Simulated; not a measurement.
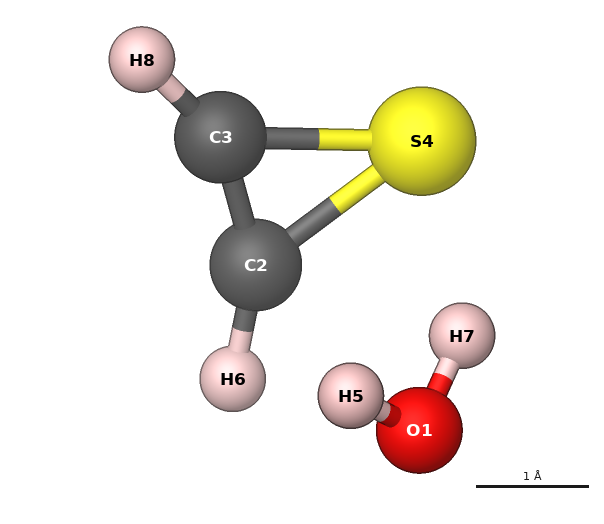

Computed geometry: PBE-D4/def2-SVP optimisation. No frequency run is at hand to confirm it as a minimum.

Find the hydrogen bonds (donors O, N, F, S or Cl) and give their geometry.

```tsv
D–H···A	D–H (Å)	H···A (Å)	angle (°)	kind
O1–H7···S4	0.99	2.35	142	intermolecular
```

The calculation behind this (8 atoms in its input) took 23 s on 2 threads of Arm Neoverse V2. The host was shared, so the time is rough. The program was a development build.
